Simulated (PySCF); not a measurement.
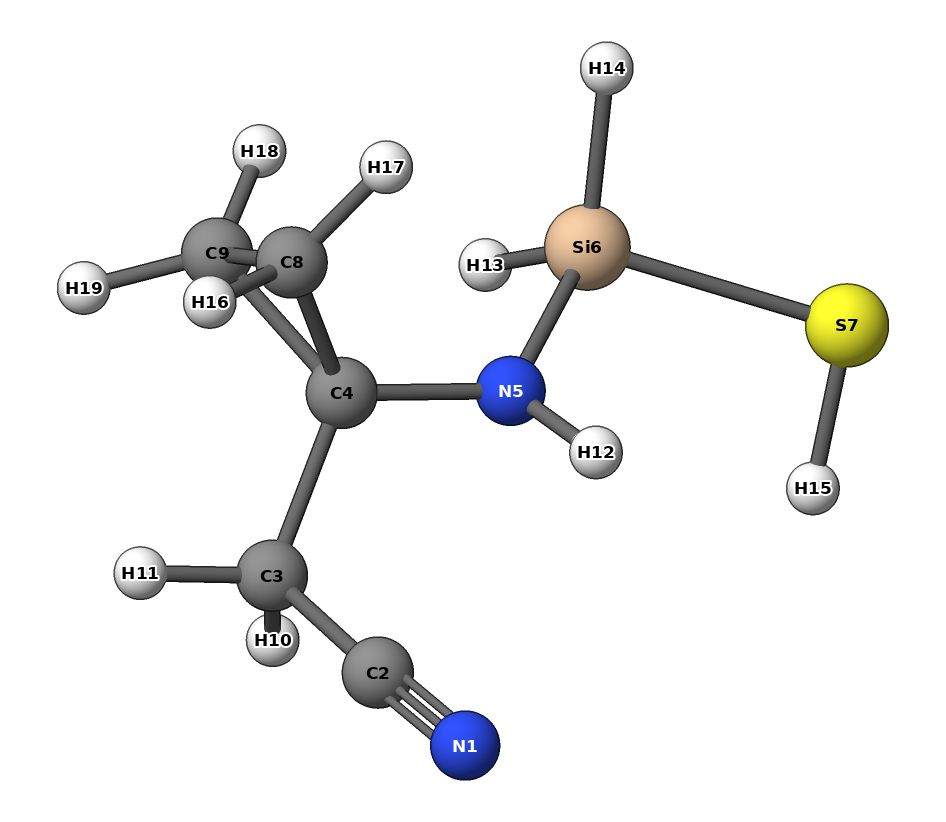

The questions are on Hirshfeld charges. The geometry was computed by an optimisation with GFN2-xTB. No frequency run is at hand to confirm it as a minimum. Properties computed with PBE0/pcSseg-1, gas phase (PySCF 2.14.0).

List the Hirshfeld charges.

```
atom  value (e)
  N1      −0.23
  C2       0.09
  C3      −0.04
  C4       0.06
  N5      −0.24
 Si6       0.34
  S7      −0.15
  C8      −0.09
  C9      −0.08
 H10       0.07
 H11       0.07
 H12       0.11
 H13      −0.08
 H14      −0.08
 H15       0.06
 H16       0.05
 H17       0.05
 H18       0.05
 H19       0.05
```

The geometry is semi-empirical. Around Si such bond lengths and angles can be off by a tenth of an ångström or more and by several degrees, and values that hang on the shape move with them.

Run time: the PBE0/pcSseg-1 NMR shielding run behind this (19 atoms in its input) took 86 s (wall time) on one thread of Arm Neoverse N1, with a peak memory of 1 GiB. The host was shared, so the time is rough.
